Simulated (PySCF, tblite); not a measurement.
**CH₆NO₂+, an ion with solvent molecules as drawn: NMR shifts, interaction energy, spin-spin couplings and electronic excitations**

Wanted: the NMR shifts, interaction energy, spin-spin couplings and electronic excitations for `[OH3+]` with `NC=O`.

Computed with tblite 0.8.0 and PySCF 2.14.0; each step states its level. No surroundings beyond the atoms listed, unless a continuum is named. Atoms count from 0, parts from 1.

### 1 Starting point

10 atoms, charge 1, multiplicity 1; geometry: rigid parts in contact. Parts: 1 = atoms 0–3, `[OH3+]`, charge 1; 2 = atoms 4–9, `NC=O`, charge 0.

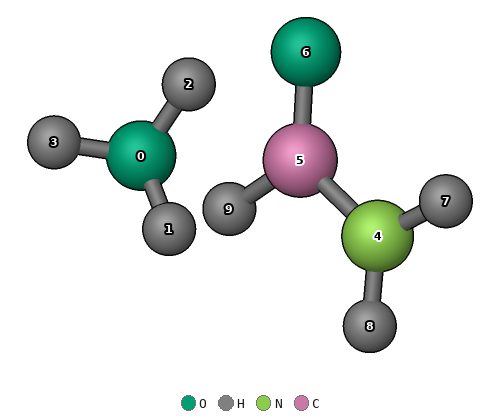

The starting geometry (oxygen teal, hydrogen grey, nitrogen green, carbon pink), atoms numbered.

### 2 Docking the parts with GFN2-xTB

Job settings and geometry (Å):

```
{"job": {"kind": "dock", "xc": "GFN2-xTB", "basis": "xTB"}, "charge": 1, "multiplicity": 1, "parts": [{"atoms": "0-3", "charge": 1, "multiplicity": 1}, {"atoms": "4-9", "charge": 0, "multiplicity": 1}]}
O     -0.002595    -0.000907     0.213094
H     -0.568569    -0.749884    -0.080789
H     -0.363648     0.868775    -0.071369
H      0.934813    -0.117984    -0.060937
N     -2.572390    -0.098295     1.600034
C     -1.451057     0.552557     1.963959
O     -1.236282     1.716656     1.758977
H     -3.294577     0.412656     1.117078
H     -2.715325    -1.073614     1.788375
H     -0.734431    -0.111779     2.481914
```

Method: GFN2-xTB search for minima from random contacts, gas phase.

Run with:

```bash
> OMP_NUM_THREADS=1 python cluster_run.py task.json out
```

The driver reads the jobs from task.json and runs them one after another.

The log of the run:

```text
step      E/eV     max force
  0    -428.08908    1.406
  1    -428.13011    1.073
  2    -428.19307    0.776
  3    -428.22599    0.658
  4    -428.25123    0.697
  5    -428.30070    0.857
  6    -428.35285    0.717
  7    -428.38585    0.610
  8    -428.40817    0.537
  9    -428.46397    1.110
 10    -428.56351    2.080
 11    -428.67062    3.023
 12    -428.80512    3.191
 13    -429.01538    2.144
 14    -429.20243    1.144
 15    -429.21260    3.176
 16    -429.26169    2.695
 17    -429.35555    1.591
 18    -429.42027    0.800
 19    -429.47960    0.999
 20    -429.53636    0.923
 21    -429.57467    0.491
 22    -429.58845    0.392
 23    -429.61352    0.406
 24    -429.63285    0.422
 25    -429.64648    0.349
 26    -429.65841    0.340
 27    -429.67101    0.384
 28    -429.68278    0.418
 29    -429.69503    0.368
 30    -429.70773    0.303
 31    -429.71857    0.294
 32    -429.72590    0.375
 33    -429.73384    0.378
 34    -429.74464    0.564
 35    -429.76536    0.627
 36    -429.79430    0.756
 37    -429.83178    0.683
 38    -429.86839    0.792
 39    -429.91075    0.841
 40    -429.96140    1.090
 41    -430.00231    0.819
 42    -430.03760    0.534
 43    -430.05628    0.545
 44    -430.08646    0.519
 45    -430.10596    0.820
 46    -430.12946    0.507
 47    -430.15291    0.426
 48    -430.17077    0.456
 49    -430.17985    0.559
 50    -430.19420    0.523
 51    -430.20257    0.709
 52    -430.20988    0.495
 53    -430.21505    0.290
 54    -430.22022    0.207
 55    -430.22436    0.224
 56    -430.22654    0.141
 57    -430.22852    0.152
 58    -430.23038    0.123
 59    -430.23211    0.141
 60    -430.23397    0.160
 61    -430.23639    0.179
 62    -430.23969    0.201
 63    -430.24235    0.189
 64    -430.24464    0.119
 65    -430.24610    0.103
 66    -430.24673    0.076
 67    -430.24711    0.056
 68    -430.24763    0.083
 69    -430.24834    0.107
 70    -430.24898    0.101
 71    -430.24943    0.066
 72    -430.24977    0.051
 73    -430.25008    0.095
 74    -430.25042    0.090
 75    -430.25076    0.065
 76    -430.25097    0.043
 77    -430.25114    0.043
 78    -430.25135    0.060
 79    -430.25167    0.072
 80    -430.25211    0.075
 81    -430.25257    0.073
 82    -430.25294    0.065
 83    -430.25320    0.059
 84    -430.25353    0.071
 85    -430.25413    0.099
 86    -430.25510    0.119
 87    -430.25635    0.109
 88    -430.25749    0.078
 89    -430.25797    0.115
 90    -430.25719    0.241
 91    -430.25837    0.084
 92    -430.25836    0.093
 93    -430.25858    0.034
 94    -430.25874    0.038
 95    -430.25901    0.062
 96    -430.25928    0.049
 97    -430.25953    0.037
 98    -430.25963    0.074
 99    -430.25974    0.037
100    -430.25983    0.029
101    -430.25997    0.031
102    -430.26006    0.042
103    -430.26020    0.030
104    -430.26027    0.018
105    -430.26031    0.018
106    -430.26035    0.024
107    -430.26040    0.033
108    -430.26049    0.041
109    -430.26062    0.047
110    -430.26077    0.049
111    -430.26093    0.043
112    -430.26108    0.031
113    -430.26120    0.031
114    -430.26129    0.023
115    -430.26135    0.021
116    -430.26139    0.018
117    -430.26141    0.021
118    -430.26143    0.017
119    -430.26144    0.010

distinct minima (kcal/mol above the one taken): 0.00 -1.62
by PBE0-D3(BJ)/def2-SVP single points: 0.00 1.69
binding energy -49.795 kcal/mol
```

Step by step:

```
step  energy from step 0 (eV)  largest force (eV/Å)
   0                   0.0000                1.4053
   5                  -0.2116                0.8572
  10                  -0.4744                2.0794
  15                  -1.1235                3.1759
  20                  -1.4473                0.9234
  25                  -1.5574                0.3488
  30                  -1.6187                0.3032
  35                  -1.6763                0.6269
  40                  -1.8723                1.0904
  45                  -2.0169                0.8207
  50                  -2.1051                0.5234
  55                  -2.1353                0.2244
  60                  -2.1449                0.1600
  65                  -2.1570                0.1035
  70                  -2.1599                0.1012
  75                  -2.1617                0.0651
  80                  -2.1630                0.0750
  85                  -2.1650                0.0996
  90                  -2.1681                0.2406
  95                  -2.1699                0.0622
 100                  -2.1707                0.0287
 105                  -2.1712                0.0177
 110                  -2.1717                0.0492
 115                  -2.1723                0.0208
 119                  -2.1724                0.0099
```

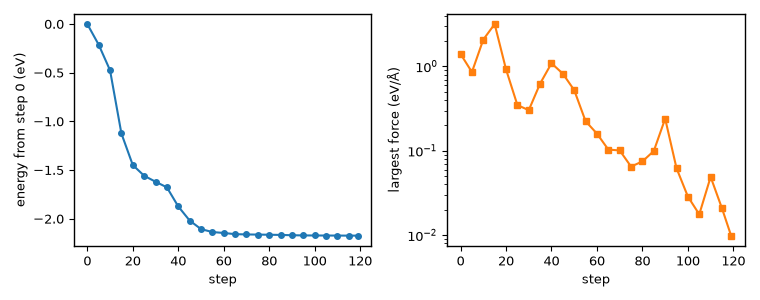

Energy and force, step by step.

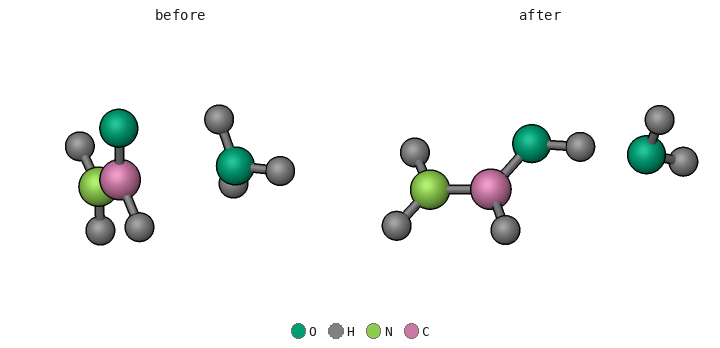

Before and after, at one scale.

Distances of close pairs at the start and the end, largest changes first:

```
 bond  before (Å)  after (Å)  change (Å)
H2–O6       2.198      1.057      -1.141
O0–H2       0.984      1.466      +0.483
C5–O6       1.201      1.262      +0.061
N4–C5       1.347      1.298      -0.049
O0–H1       0.984      0.964      -0.020
O0–H3       0.984      0.964      -0.020
C5–H9       1.106      1.093      -0.013
N4–H7       1.008      1.017      +0.009
```

Bonds of the start that broke: O0–H2.

Bonds that formed: H2–O6.

Contacts between the parts in the structure taken on (a selection, picked against the atoms' radii; other short pairs can be missing):

```
  atoms  distance (Å)  kind (by distance and angle)  angle (°)
H2···O6          1.06              bonding distance          –
```

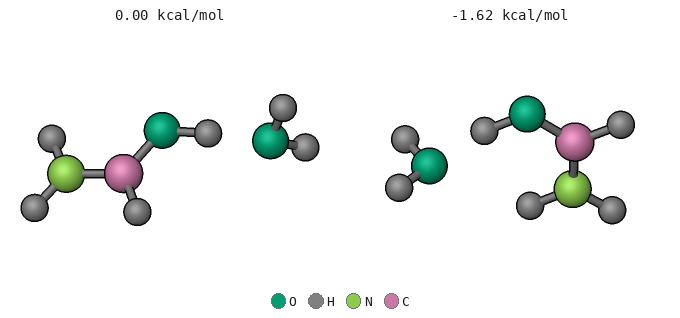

The minima found from 6 starts, with xTB energies counted from the one taken on, which the DFT single points put lowest.

### 3 Optimising the geometry at PBE0-D3(BJ)/def2-SVPD

Job settings and geometry (Å):

```
{"job": {"xc": "PBE0", "basis": "def2-SVPD", "d3": "d3bj", "grid": 2, "kind": "geom", "shake": 0.01}, "charge": 1, "multiplicity": 1, "parts": [{"atoms": "0-3", "charge": 1, "multiplicity": 1}, {"atoms": "4-9", "charge": 0, "multiplicity": 1}]}
O      0.839413     0.113130    -0.142072
H      0.984891    -0.487611    -0.864355
H     -0.606702     0.299483     0.230478
H      1.330599     0.952829    -0.352688
N     -3.032596     0.107868     2.236092
C     -1.836349     0.038429     1.749488
O     -1.576349     0.397342     0.569782
H     -3.770906     0.484125     1.668388
H     -3.247966    -0.167450     3.210904
H     -1.046543    -0.365547     2.405794
```

The log of the run:

```text
step   0  E = -246.26267454  max force = 0.034849
step   1  E = -246.26514646  max force = 0.007951
step   2  E = -246.26473221  max force = 0.015919
step   3  E = -246.26522036  max force = 0.007131
step   4  E = -246.26534500  max force = 0.002485
step   5  E = -246.26537703  max force = 0.000945
step   6  E = -246.26538834  max force = 0.002210
step   7  E = -246.26542396  max force = 0.001609
step   8  E = -246.26545492  max force = 0.000666
step   9  E = -246.26548092  max force = 0.001929
step  10  E = -246.26550858  max force = 0.000628
step  11  E = -246.26552088  max force = 0.000373
optimisation converged
```

Wall time 72 s (1 thread of Arm Neoverse V1, shared host); peak memory 0.58 GiB.

Step by step: (the energy doesn't fall at every step)

```
step  energy from step 0 (eV)  largest force component (eV/Å)
   0                   0.0000                          1.7920
   1                  -0.0673                          0.4089
   2                  -0.0560                          0.8186
   3                  -0.0693                          0.3667
   4                  -0.0727                          0.1278
   5                  -0.0735                          0.0486
   6                  -0.0738                          0.1136
   7                  -0.0748                          0.0827
   8                  -0.0757                          0.0342
   9                  -0.0764                          0.0992
  10                  -0.0771                          0.0323
  11                  -0.0775                          0.0192
```

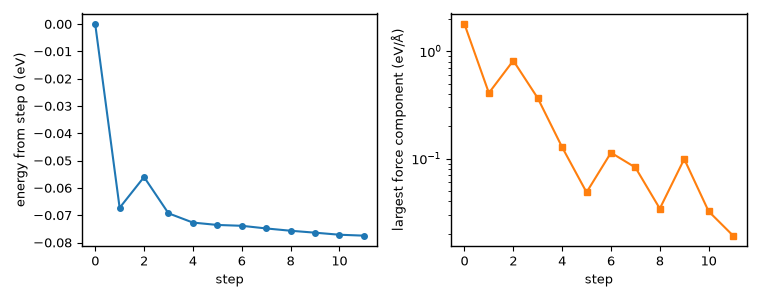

Energy and force, step by step.

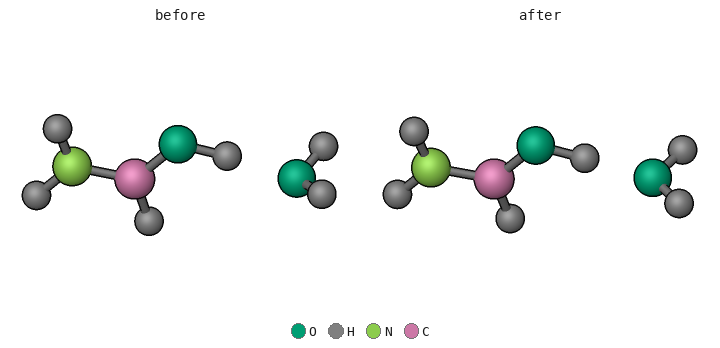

The geometry before (left) and after (right).

Close pairs (by a distance rule), those that changed most:

```
 bond  before (Å)  after (Å)  change (Å)
O0–H3       0.995      0.964      -0.031
N4–H8       1.036      1.013      -0.022
O0–H1       0.951      0.964      +0.014
N4–H7       1.004      1.017      +0.013
N4–C5       1.293      1.301      +0.008
C5–H9       1.104      1.099      -0.004
C5–O6       1.260      1.264      +0.004
H2–O6       1.032      1.035      +0.003
```

The end geometry stands in the next job.

```
                         at the end point                 value
rotational constants (GHz, main isotopes)  40.027, 2.595, 2.466
```

Contacts at the end point (a selection, picked against the atoms' radii; other short pairs can be missing):

```
  atoms  distance (Å)  kind (by distance and angle)  angle (°)
H2···O6          1.03              bonding distance          –
```

Against the parts relaxed at this level the binding energy is -61.03 kcal/mol, without counterpoise. A hydrogen has moved between the parts, so this holds the energy of that transfer.

### 4 Nuclear shieldings: PBE0/pcSseg-2

Job settings and geometry (Å):

```
{"job": {"kind": "nmr", "xc": "PBE0", "basis": "pcSseg-2"}, "charge": 1, "multiplicity": 1, "parts": [{"atoms": "0-3", "charge": 1, "multiplicity": 1}, {"atoms": "4-9", "charge": 0, "multiplicity": 1}]}
O      0.762556     0.160499    -0.178718
H      1.013490    -0.479965    -0.854605
H     -0.626130     0.365458     0.218742
H      1.407564     0.877053    -0.203415
N     -3.035615     0.110162     2.208935
C     -1.842042     0.033239     1.696841
O     -1.604189     0.477764     0.537219
H     -3.799720     0.528030     1.683761
H     -3.230294    -0.243235     3.138627
H     -1.047153    -0.426895     2.300382
```

With the program's defaults for keys left out, this is: GIAO PBE0/pcSseg-2 NMR shielding, non-relativistic, gas phase.

The log of the run:

```text
coarse grid: 8040 points
cycle   1  E = -246.4350151294  dE =  7.655e-01  |g| = 7.773e-01  |ddm| = 1.909e+00
cycle   2  E = -246.2766740619  dE =  1.583e-01  |g| = 1.212e+00  |ddm| = 8.686e-01
cycle   3  E = -246.5343235371  dE = -2.576e-01  |g| = 1.599e-01  |ddm| = 6.083e-01
cycle   4  E = -246.5383618472  dE = -4.038e-03  |g| = 6.736e-02  |ddm| = 9.403e-02
cycle   5  E = -246.5391867939  dE = -8.249e-04  |g| = 7.118e-03  |ddm| = 3.004e-02
cycle   6  E = -246.5391952352  dE = -8.441e-06  |g| = 2.767e-03  |ddm| = 4.852e-03
final grid: 76848 points
cycle   7  E = -246.5303422032  dE = -7.450e-05  |g| = 8.956e-03  |ddm| = 1.860e-02
cycle   8  E = -246.5303110474  dE =  3.116e-05  |g| = 1.547e-02  |ddm| = 1.031e-02
cycle   9  E = -246.5303569114  dE = -4.586e-05  |g| = 1.018e-03  |ddm| = 7.040e-03
cycle  10  E = -246.5303570701  dE = -1.586e-07  |g| = 4.252e-04  |ddm| = 6.208e-04
cycle  11  E = -246.5303570991  dE = -2.900e-08  |g| = 8.564e-05  |ddm| = 1.883e-04
cycle  12  E = -246.5303571005  dE = -1.424e-09  |g| = 2.156e-05  |ddm| = 5.361e-05
cycle  13  E = -246.5303571006  dE = -9.663e-11  |g| = 4.752e-06  |ddm| = 1.280e-05
converged SCF energy = -246.5303571006

GIAO shielding tensors (ppm)
atom      isotropic    diamagn.    paramagn.     s11        s22        s33       span
  0 O      310.900     388.875     -77.975    279.152    322.904    330.643     51.491
  1 H       28.016      30.128      -2.112     20.402     21.919     41.728     21.326
  2 H       13.621      24.206     -10.585      0.148      4.353     36.363     36.215
  3 H       28.020      29.703      -1.683     20.403     21.910     41.747     21.343
  4 N      120.353     316.883    -196.530     -4.321    175.619    189.761    194.082
  5 C        6.848     252.473    -245.625    -67.159    -26.161    113.864    181.023
  6 O       78.450     389.943    -311.493    -99.642     58.814    276.177    375.818
  7 H       24.401      26.510      -2.109     20.511     22.044     30.648     10.137
  8 H       24.398      24.281       0.117     20.728     22.484     29.983      9.255
  9 H       23.079      30.347      -7.269     19.838     23.603     25.795      5.957

== part 1 alone, relaxed ==
coarse grid: 2952 points
cycle   1  E = -76.6453177603  dE =  3.647e-01  |g| = 3.393e-01  |ddm| = 1.062e+00
cycle   2  E = -76.6472424230  dE = -1.925e-03  |g| = 3.288e-01  |ddm| = 2.385e-01
cycle   3  E = -76.6638084160  dE = -1.657e-02  |g| = 5.466e-02  |ddm| = 1.256e-01
cycle   4  E = -76.6642789800  dE = -4.706e-04  |g| = 5.255e-03  |ddm| = 1.794e-02
cycle   5  E = -76.6642823388  dE = -3.359e-06  |g| = 2.519e-04  |ddm| = 2.256e-03
final grid: 27328 points
cycle   6  E = -76.6578716348  dE = -3.956e-05  |g| = 1.266e-03  |ddm| = 9.528e-03
cycle   7  E = -76.6578717285  dE = -9.369e-08  |g| = 7.631e-04  |ddm| = 7.213e-04
cycle   8  E = -76.6578717940  dE = -6.558e-08  |g| = 3.724e-04  |ddm| = 3.268e-04
cycle   9  E = -76.6578718156  dE = -2.155e-08  |g| = 3.334e-05  |ddm| = 1.208e-04
cycle  10  E = -76.6578718158  dE = -1.682e-10  |g| = 2.298e-06  |ddm| = 2.058e-05
converged SCF energy = -76.6578718158

GIAO shielding tensors (ppm)
atom      isotropic    diamagn.    paramagn.     s11        s22        s33       span
  0 O      304.784     381.117     -76.333    272.633    320.859    320.861     48.229
  1 H       23.873      24.693      -0.819     16.596     17.173     37.850     21.254
  2 H       23.873      24.692      -0.819     16.596     17.173     37.850     21.254
  3 H       23.873      24.692      -0.819     16.596     17.172     37.850     21.254

== part 2 alone, relaxed ==
coarse grid: 5096 points
cycle   1  E = -169.6483036295  dE =  4.637e-01  |g| = 8.103e-01  |ddm| = 1.606e+00
cycle   2  E = -169.0294778063  dE =  6.188e-01  |g| = 1.899e+00  |ddm| = 2.467e+00
cycle   3  E = -169.7745931658  dE = -7.451e-01  |g| = 1.621e-01  |ddm| = 2.099e+00
cycle   4  E = -169.7780148605  dE = -3.422e-03  |g| = 1.058e-01  |ddm| = 1.244e-01
cycle   5  E = -169.7801792405  dE = -2.164e-03  |g| = 1.199e-02  |ddm| = 4.971e-02
cycle   6  E = -169.7802068680  dE = -2.763e-05  |g| = 4.689e-03  |ddm| = 8.557e-03
cycle   7  E = -169.7802117795  dE = -4.912e-06  |g| = 1.068e-03  |ddm| = 4.207e-03
final grid: 49528 points
cycle   8  E = -169.7783200083  dE = -2.007e-05  |g| = 1.088e-02  |ddm| = 1.884e-02
cycle   9  E = -169.7782510177  dE =  6.899e-05  |g| = 2.206e-02  |ddm| = 1.529e-02
cycle  10  E = -169.7783417331  dE = -9.072e-05  |g| = 1.398e-03  |ddm| = 1.151e-02
cycle  11  E = -169.7783421288  dE = -3.958e-07  |g| = 1.532e-04  |ddm| = 1.055e-03
cycle  12  E = -169.7783421321  dE = -3.261e-09  |g| = 1.076e-04  |ddm| = 1.259e-04
cycle  13  E = -169.7783421344  dE = -2.326e-09  |g| = 1.979e-05  |ddm| = 5.621e-05
cycle  14  E = -169.7783421345  dE = -8.248e-11  |g| = 2.802e-06  |ddm| = 1.657e-05
converged SCF energy = -169.7783421345

GIAO shielding tensors (ppm)
atom      isotropic    diamagn.    paramagn.     s11        s22        s33       span
  0 N      146.516     320.173    -173.658     43.560    158.902    237.084    193.524
  1 C       19.194     246.493    -227.299    -82.805     45.336     95.050    177.855
  2 O      -95.767     394.508    -490.274   -387.822   -215.948    316.470    704.292
  3 H       26.630      30.953      -4.323     22.740     23.805     33.345     10.605
  4 H       26.637      31.333      -4.697     23.622     24.350     31.939      8.317
  5 H       23.015      28.589      -5.574     19.931     23.461     25.654      5.722
```

It took 27 s on 1 thread of Arm Neoverse V1, shared host; peak memory 0.79 GiB.

No reference compound was run at this level, so shieldings alone are listed. Each atom is listed at this fixed geometry, with no averaging over motion; a spectrum would average atoms that exchange fast.

```
atoms  σ (ppm)
   C5      6.8
   H2    13.62
   H9    23.08
   H8    24.40
   H7    24.40
   H1    28.02
   H3    28.02
   O6     78.4
   O0    310.9
   N4    120.4
```

The run also stored atomic charges by several schemes (e):

```
atoms  Mulliken    IAO  Hirshfeld  ESP fit
   O0     -0.42  -0.66      -0.19    -0.92
   N4     -0.20  -0.39      -0.07    -0.81
   C5      0.44   0.35       0.24     0.64
   O6     -0.27  -0.39      -0.11    -0.47
```

Mulliken charges:

```
atom  value (e)
  O0      -0.42
  H1       0.28
  H2       0.28
  H3       0.28
  N4      -0.20
  C5       0.44
  O6      -0.27
  H7       0.25
  H8       0.24
  H9       0.12
```

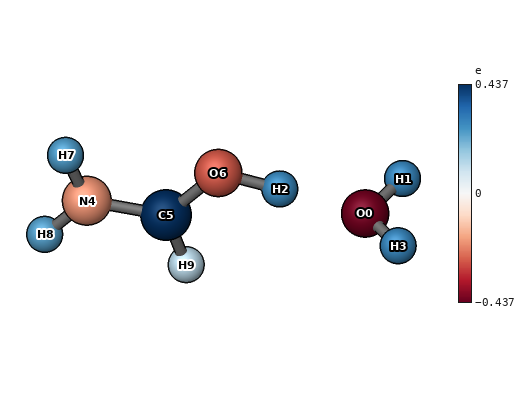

Mulliken charges, as colours on the atoms.

Mayer bond orders: N4–C5 1.54, C5–O6 1.45.

(Continued in part 2 of 3.)
